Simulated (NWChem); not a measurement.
## PO: single-point calculation

- system: PO (Phosphorus monoxide), multiplicity 4
- method: HF/STO-3G, UHF (NWChem 7.3.0)

The geometry is that of the parent species in another charge or spin state. The geometry comes from this level: PBE0-D4/def2-TZVP.

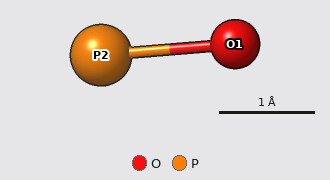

*The structure (ball-and-stick view, seen at a tilt; atoms are numbered from 1 in the order of the input).*

Bond lengths as drawn: O–P 1.47 Å.

Summary

```json
{"quantity": "outcome", "value": "converged"}
{"quantity": "total energy", "value": "−410.560043 hartree"}
{"quantity": "basis functions", "value": "14"}
{"quantity": "⟨S²⟩", "value": "3.753"}
{"quantity": "SCF solution under orbital rotations", "value": "unstable"}
{"quantity": "dipole moment", "value": "0.87 D"}
{"quantity": "hardware", "value": "1 thread of Intel Xeon @ 2.60GHz (Ice Lake), 24 GiB of memory available, shared host"}
{"quantity": "wall time", "value": "0.83 s"}
{"quantity": "peak memory", "value": "0.099 GiB"}
```

Notes

Further notes kept with the run: mean-field state is internally unstable, a lower solution exists.

The input
```
echo
start m1
memory total 2200 mb
geometry noautosym nocenter noautoz
   O     0.000000    0.000000   -0.009450
   P     0.000000    0.000000    1.464540
end
basis spherical bse
   * library STO-3G
end
scf
   nopen 3
   uhf
   thresh 1e-08
   maxiter 80
end
task scf
```

Command:
```bash
nwchem m1.nw > m1.out
```

What the program printed
```
============================== echo of input deck ==============================
echo
start m1
memory total 2200 mb
geometry noautosym nocenter noautoz
   O     0.000000    0.000000   -0.009450
   P     0.000000    0.000000    1.464540
end
basis spherical bse
   * library STO-3G
end
scf
   nopen 3
   uhf
   thresh 1e-08
   maxiter 80
end
task scf
================================================================================

             Northwest Computational Chemistry Package (NWChem) 7.3.0
             --------------------------------------------------------

           Job information
           ---------------

    nwchem branch   = 7.3.0
    use scalapack   = T
    input           = m1.nw
    prefix          = m1.
    data base       = ./m1.db
    status          = startup
    nproc           =        1

           Memory information
           ------------------

    heap     =     72089598 doubles =      550.0 Mbytes
    stack    =     72089595 doubles =      550.0 Mbytes
    global   =    144179200 doubles =     1100.0 Mbytes (distinct from heap & stack)
    total    =    288358393 doubles =     2200.0 Mbytes
    verify   = yes
    hardfail = no

           Directory information
           ---------------------

  0 permanent = .
  0 scratch   = .

                                NWChem Input Module
                                -------------------

 Scaling coordinates for geometry "geometry" by  1.889725989
 (inverse scale =  0.529177249)

                             Geometry "geometry" -> ""
                             -------------------------

 Output coordinates in angstroms (scale by  1.889725989 to convert to a.u.)

  No.       Tag          Charge          X              Y              Z
 ---- ---------------- ---------- -------------- -------------- --------------
    1 O                    8.0000     0.00000000     0.00000000    -0.00945000
    2 P                   15.0000     0.00000000     0.00000000     1.46454000

      Atomic Mass
      -----------

      O                 15.994910
      P                 30.973760

 Effective nuclear repulsion energy (a.u.)      43.0812080679

            Nuclear Dipole moment (a.u.)
            ----------------------------
        X                 Y               Z
 ---------------- ---------------- ----------------
     0.0000000000     0.0000000000    41.3708262050

            XYZ format geometry
            -------------------
     2
 geometry
 O                     0.00000000     0.00000000    -0.00945000
 P                     0.00000000     0.00000000     1.46454000

 ==============================================================================
                                internuclear distances
 ------------------------------------------------------------------------------
       center one      |      center two      | atomic units |  angstroms
 ------------------------------------------------------------------------------
    2 P                |   1 O                |     2.78544  |     1.47399
 ------------------------------------------------------------------------------
                         number of included internuclear distances:          1
 ==============================================================================

 Summary of "ao basis" -> "" (spherical)
 ------------------------------------------------------------------------------
       Tag                 Description            Shells   Functions and Types
 ---------------- ------------------------------  ------  ---------------------
 *                           STO-3G                   on all atoms

                      Basis "ao basis" -> "ao basis" (spherical)
                      -----
  [basis functions not shown]

 Summary of "ao basis" -> "ao basis" (spherical)
 ------------------------------------------------------------------------------
       Tag                 Description            Shells   Functions and Types
 ---------------- ------------------------------  ------  ---------------------
 O                           STO-3G                  3        5   2s1p
 P                           STO-3G                  5        9   3s2p

                                 NWChem SCF Module
                                 -----------------

  ao basis        = "ao basis"
  functions       =    14
  atoms           =     2
  alpha electrons =    13
  beta  electrons =    10
  charge          =   0.00
  wavefunction    = UHF
  input vectors   = atomic
  output vectors  = ./m1.movecs
  use symmetry    = F
  symmetry adapt  = F

 Summary of "ao basis" -> "ao basis" (spherical)
 ------------------------------------------------------------------------------
       Tag                 Description            Shells   Functions and Types
 ---------------- ------------------------------  ------  ---------------------
 O                           STO-3G                  3        5   2s1p
 P                           STO-3G                  5        9   3s2p

 Forming initial guess at       0.0s

      Superposition of Atomic Density Guess
      -------------------------------------

 Sum of atomic energies:        -410.57160013

      Non-variational initial energy
      ------------------------------

 Total energy =    -410.429596
 1-e energy   =    -659.712601
 2-e energy   =     206.201796
 HOMO         =       0.122423
 LUMO         =       0.122423

 Starting SCF solution at       0.1s

 ----------------------------------------------
         Quadratically convergent UHF

 Convergence threshold     :          1.000E-08
 Maximum no. of iterations :           80
 Integral*density screening:          1.000E-10
 ----------------------------------------------

              iter       energy          gnorm     gmax       time
             ----- ------------------- --------- --------- --------
                 1     -410.4918968071  4.59D-01  2.49D-01      0.1
                 2     -410.5433747300  1.48D-01  9.98D-02      0.1
                 3     -410.5594815598  3.81D-02  2.30D-02      0.2
                 4     -410.5600423599  1.10D-03  4.36D-04      0.2
                 5     -410.5600432107  2.28D-06  1.65D-06      0.3
                 6     -410.5600432107  2.68D-10  1.68D-10      0.3

       Final UHF  results
       ------------------

         Total SCF energy =   -410.560043210689
      One electron energy =   -658.518587963152
      Two electron energy =    204.877336684590
 Nuclear repulsion energy =     43.081208067873

                       Sz =      1.5000
                 Sz(Sz+1) =      3.7500
                      S^2 =      3.7528

        Time for solution =      0.2s

          Final alpha eigenvalues
          -----------------------

              1
    1  -78.8656
    2  -20.2094
    3   -7.2096
    4   -5.0410
    5   -5.0410
    6   -5.0339
    7   -1.3100
    8   -0.7366
    9   -0.5032
   10   -0.5032
   11   -0.4752
   12   -0.1971
   13   -0.1971
   14    0.5924

          Final beta eigenvalues
          ----------------------

              1
    1  -78.8482
    2  -20.1771
    3   -7.1837
    4   -5.0078
    5   -4.9904
    6   -4.9904
    7   -1.1486
    8   -0.4175
    9   -0.3387
   10   -0.3387
   11    0.1574
   12    0.3183
   13    0.3183
   14    0.7810

                    UHF Final Alpha Molecular Orbital Analysis
                    ------------------------------------------

 Vector    2  Occ=1.000000D+00  E=-2.020935D+01
              MO Center=  8.2D-18,  1.6D-18, -9.3D-03, r^2= 1.5D-02
   Bfn.  Coefficient  Atom+Function         Bfn.  Coefficient  Atom+Function
  ----- ------------  ---------------      ----- ------------  ---------------
     1      0.994031  1 O  s

 Vector    3  Occ=1.000000D+00  E=-7.209583D+00
              MO Center= -5.3D-16,  4.7D-17,  1.5D+00, r^2= 8.6D-02
   Bfn.  Coefficient  Atom+Function         Bfn.  Coefficient  Atom+Function
  ----- ------------  ---------------      ----- ------------  ---------------
     7      1.042947  2 P  s                  6     -0.356563  2 P  s

 Vector    4  Occ=1.000000D+00  E=-5.041043D+00
              MO Center= -7.5D-17,  9.9D-18,  1.5D+00, r^2= 8.2D-02
   Bfn.  Coefficient  Atom+Function         Bfn.  Coefficient  Atom+Function
  ----- ------------  ---------------      ----- ------------  ---------------
     8      0.974160  2 P  px

 Vector    5  Occ=1.000000D+00  E=-5.041043D+00
              MO Center= -2.8D-17, -2.1D-16,  1.5D+00, r^2= 8.2D-02
   Bfn.  Coefficient  Atom+Function         Bfn.  Coefficient  Atom+Function
  ----- ------------  ---------------      ----- ------------  ---------------
     9      0.974160  2 P  py

 Vector    6  Occ=1.000000D+00  E=-5.033883D+00
              MO Center=  5.1D-16,  2.0D-16,  1.5D+00, r^2= 8.4D-02
   Bfn.  Coefficient  Atom+Function         Bfn.  Coefficient  Atom+Function
  ----- ------------  ---------------      ----- ------------  ---------------
    10      0.979586  2 P  pz

 Vector    7  Occ=1.000000D+00  E=-1.309964D+00
              MO Center= -9.0D-17, -4.6D-17,  1.8D-01, r^2= 5.4D-01
   Bfn.  Coefficient  Atom+Function         Bfn.  Coefficient  Atom+Function
  ----- ------------  ---------------      ----- ------------  ---------------
     2      0.898164  1 O  s                  1     -0.243030  1 O  s
    11      0.200533  2 P  s

 Vector    8  Occ=1.000000D+00  E=-7.366004D-01
              MO Center=  2.3D-16, -2.1D-16,  7.8D-01, r^2= 1.6D+00
   Bfn.  Coefficient  Atom+Function         Bfn.  Coefficient  Atom+Function
  ----- ------------  ---------------      ----- ------------  ---------------
    11      0.800258  2 P  s                  2     -0.474789  1 O  s
     5      0.473130  1 O  pz                 7     -0.268805  2 P  s

 Vector    9  Occ=1.000000D+00  E=-5.031887D-01
              MO Center=  3.2D-16, -6.5D-17,  2.9D-01, r^2= 8.9D-01
   Bfn.  Coefficient  Atom+Function         Bfn.  Coefficient  Atom+Function
  ----- ------------  ---------------      ----- ------------  ---------------
     3      0.833130  1 O  px                12      0.413279  2 P  px
     4     -0.170475  1 O  py

 Vector   10  Occ=1.000000D+00  E=-5.031887D-01
              MO Center= -1.9D-16, -9.3D-16,  2.9D-01, r^2= 8.9D-01
   Bfn.  Coefficient  Atom+Function         Bfn.  Coefficient  Atom+Function
  ----- ------------  ---------------      ----- ------------  ---------------
     4      0.833130  1 O  py                13      0.413279  2 P  py
     3      0.170475  1 O  px

 Vector   11  Occ=1.000000D+00  E=-4.752202D-01
              MO Center=  1.5D-17,  1.0D-15,  1.1D+00, r^2= 1.7D+00
   Bfn.  Coefficient  Atom+Function         Bfn.  Coefficient  Atom+Function
  ----- ------------  ---------------      ----- ------------  ---------------
     5      0.669099  1 O  pz                11     -0.593344  2 P  s
    14     -0.485093  2 P  pz                10      0.191454  2 P  pz

 Vector   12  Occ=1.000000D+00  E=-1.971168D-01
              MO Center= -4.5D-16,  7.2D-17,  1.2D+00, r^2= 1.4D+00
   Bfn.  Coefficient  Atom+Function         Bfn.  Coefficient  Atom+Function
  ----- ------------  ---------------      ----- ------------  ---------------
    12      0.947370  2 P  px                 3     -0.543535  1 O  px
     8     -0.293376  2 P  px                13     -0.151619  2 P  py

 Vector   13  Occ=1.000000D+00  E=-1.971168D-01
              MO Center= -1.6D-17, -1.0D-16,  1.2D+00, r^2= 1.4D+00
   Bfn.  Coefficient  Atom+Function         Bfn.  Coefficient  Atom+Function
  ----- ------------  ---------------      ----- ------------  ---------------
    13      0.947370  2 P  py                 4     -0.543535  1 O  py
     9     -0.293376  2 P  py                12      0.151619  2 P  px

 Vector   14  Occ=0.000000D+00  E= 5.923599D-01
              MO Center=  2.4D-16,  1.6D-16,  1.0D+00, r^2= 1.2D+00
   Bfn.  Coefficient  Atom+Function         Bfn.  Coefficient  Atom+Function
  ----- ------------  ---------------      ----- ------------  ---------------
    14      1.146205  2 P  pz                 5      0.763245  1 O  pz
     2      0.706821  1 O  s                 11     -0.555678  2 P  s
    10     -0.297181  2 P  pz

                     UHF Final Beta Molecular Orbital Analysis
                     -----------------------------------------

 Vector    2  Occ=1.000000D+00  E=-2.017712D+01
              MO Center=  3.1D-18,  3.4D-18, -9.3D-03, r^2= 1.5D-02
   Bfn.  Coefficient  Atom+Function         Bfn.  Coefficient  Atom+Function
  ----- ------------  ---------------      ----- ------------  ---------------
     1      0.994616  1 O  s

 Vector    3  Occ=1.000000D+00  E=-7.183720D+00
              MO Center=  4.9D-16, -1.1D-16,  1.5D+00, r^2= 8.5D-02
   Bfn.  Coefficient  Atom+Function         Bfn.  Coefficient  Atom+Function
  ----- ------------  ---------------      ----- ------------  ---------------
     7      1.043765  2 P  s                  6     -0.356628  2 P  s

 Vector    4  Occ=1.000000D+00  E=-5.007762D+00
              MO Center= -3.7D-16, -1.1D-16,  1.5D+00, r^2= 8.4D-02
   Bfn.  Coefficient  Atom+Function         Bfn.  Coefficient  Atom+Function
  ----- ------------  ---------------      ----- ------------  ---------------
    10      0.979570  2 P  pz

 Vector    5  Occ=1.000000D+00  E=-4.990392D+00
              MO Center= -4.9D-17,  1.6D-16,  1.5D+00, r^2= 8.3D-02
   Bfn.  Coefficient  Atom+Function         Bfn.  Coefficient  Atom+Function
  ----- ------------  ---------------      ----- ------------  ---------------
     9      0.939241  2 P  py                 8     -0.287082  2 P  px

 Vector    6  Occ=1.000000D+00  E=-4.990392D+00
              MO Center=  8.3D-18,  2.5D-18,  1.5D+00, r^2= 8.3D-02
   Bfn.  Coefficient  Atom+Function         Bfn.  Coefficient  Atom+Function
  ----- ------------  ---------------      ----- ------------  ---------------
     8      0.939241  2 P  px                 9      0.287082  2 P  py

 Vector    7  Occ=1.000000D+00  E=-1.148602D+00
              MO Center= -1.3D-17,  5.9D-17,  2.4D-01, r^2= 5.3D-01
   Bfn.  Coefficient  Atom+Function         Bfn.  Coefficient  Atom+Function
  ----- ------------  ---------------      ----- ------------  ---------------
     2      0.869439  1 O  s                  1     -0.234694  1 O  s
    11      0.216956  2 P  s                  5      0.173553  1 O  pz

 Vector    8  Occ=1.000000D+00  E=-4.174699D-01
              MO Center= -1.5D-15,  1.5D-15,  1.4D+00, r^2= 1.5D+00
   Bfn.  Coefficient  Atom+Function         Bfn.  Coefficient  Atom+Function
  ----- ------------  ---------------      ----- ------------  ---------------
    11      0.988073  2 P  s                  2     -0.480105  1 O  s
     7     -0.301537  2 P  s

 Vector    9  Occ=1.000000D+00  E=-3.386553D-01
              MO Center=  1.4D-15,  3.0D-17,  2.3D-01, r^2= 8.1D-01
   Bfn.  Coefficient  Atom+Function         Bfn.  Coefficient  Atom+Function
  ----- ------------  ---------------      ----- ------------  ---------------
     3      0.876611  1 O  px                12      0.373304  2 P  px

 Vector   10  Occ=1.000000D+00  E=-3.386553D-01
              MO Center=  3.0D-17, -1.4D-15,  2.3D-01, r^2= 8.1D-01
   Bfn.  Coefficient  Atom+Function         Bfn.  Coefficient  Atom+Function
  ----- ------------  ---------------      ----- ------------  ---------------
     4      0.876611  1 O  py                13      0.373304  2 P  py

 Vector   11  Occ=0.000000D+00  E= 1.574176D-01
              MO Center= -5.1D-16,  3.9D-16,  6.0D-01, r^2= 1.5D+00
   Bfn.  Coefficient  Atom+Function         Bfn.  Coefficient  Atom+Function
  ----- ------------  ---------------      ----- ------------  ---------------
    14     -0.653794  2 P  pz                 5      0.626250  1 O  pz
     2     -0.443949  1 O  s                 10      0.229126  2 P  pz

 Vector   12  Occ=0.000000D+00  E= 3.182581D-01
              MO Center= -7.4D-17, -4.0D-16,  1.2D+00, r^2= 1.3D+00
   Bfn.  Coefficient  Atom+Function         Bfn.  Coefficient  Atom+Function
  ----- ------------  ---------------      ----- ------------  ---------------
    13      0.962547  2 P  py                 4     -0.498695  1 O  py
     9     -0.300585  2 P  py                12      0.179691  2 P  px

 Vector   13  Occ=0.000000D+00  E= 3.182581D-01
              MO Center=  6.5D-16, -1.2D-16,  1.2D+00, r^2= 1.3D+00
   Bfn.  Coefficient  Atom+Function         Bfn.  Coefficient  Atom+Function
  ----- ------------  ---------------      ----- ------------  ---------------
    12      0.962547  2 P  px                 3     -0.498695  1 O  px
     8     -0.300585  2 P  px                13     -0.179691  2 P  py

 Vector   14  Occ=0.000000D+00  E= 7.810043D-01
              MO Center=  1.1D-16, -2.8D-16,  7.8D-01, r^2= 1.2D+00
   Bfn.  Coefficient  Atom+Function         Bfn.  Coefficient  Atom+Function
  ----- ------------  ---------------      ----- ------------  ---------------
    14      1.048673  2 P  pz                 5      0.908693  1 O  pz
     2      0.594506  1 O  s                 11     -0.547363  2 P  s
    10     -0.261910  2 P  pz

 center of mass
 --------------
 x =   0.00000000 y =   0.00000000 z =   1.81901470

 moments of inertia (a.u.)
 ------------------
          81.837850307219           0.000000000000           0.000000000000
           0.000000000000          81.837850307219           0.000000000000
           0.000000000000           0.000000000000           0.000000000000

  Mulliken analysis of the total density
  --------------------------------------

    Atom       Charge   Shell Charges
 -----------   ------   -------------------------------------------------------
    1 O    8     8.36   2.00  1.87  4.49
    2 P   15    14.64   2.00  2.00  5.93  1.84  2.87

  Mulliken analysis of the alpha density
  --------------------------------------

    Atom       Charge   Shell Charges
 -----------   ------   -------------------------------------------------------
    1 O    8     4.73   1.00  0.96  2.77
    2 P   15     8.27   1.00  1.00  2.99  0.92  2.36

   Mulliken analysis of the beta density
   -------------------------------------

    Atom       Charge   Shell Charges
 -----------   ------   -------------------------------------------------------
    1 O    8     3.63   1.00  0.91  1.72
    2 P   15     6.37   1.00  1.00  2.95  0.92  0.51

   Mulliken analysis of the spin density
   -------------------------------------

    Atom       Charge   Shell Charges
 -----------   ------   -------------------------------------------------------
    1 O    8     1.10   0.00  0.04  1.05
    2 P   15     1.90  -0.00 -0.00  0.04  0.01  1.86

       Multipole analysis of the density wrt the origin
       ------------------------------------------------

     L   x y z        total         alpha         beta         nuclear
     -   - - -        -----         -----         ----         -------
     0   0 0 0      0.000000    -13.000000    -10.000000     23.000000

     1   1 0 0      0.000000      0.000000      0.000000      0.000000
     1   0 1 0      0.000000      0.000000     -0.000000      0.000000
     1   0 0 1      0.344097    -23.187276    -17.839454     41.370826

     2   2 0 0    -10.904577     -7.088020     -3.816557      0.000000
     2   1 1 0      0.000000      0.000000      0.000000      0.000000
     2   1 0 1      0.000000      0.000000      0.000000      0.000000
     2   0 2 0    -10.904577     -7.088020     -3.816557      0.000000
     2   0 1 1     -0.000000      0.000000     -0.000000      0.000000
     2   0 0 2     -9.608606    -71.932924    -52.570662    114.894979

 Task  times  cpu:        0.3s     wall:        0.3s
 Total times  cpu:        0.3s     wall:        0.3s
```

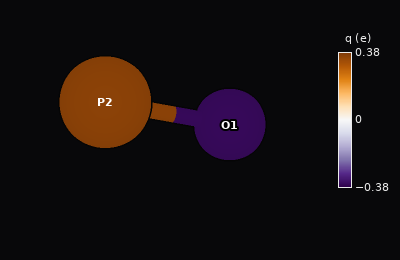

*Mulliken charges, as the colour of each atom (ball-and-stick view, seen at a tilt; atoms are numbered from 1 in the order of the input; Mulliken charges depend strongly on the basis).*

By element: O −0.36 and P +0.36 e.
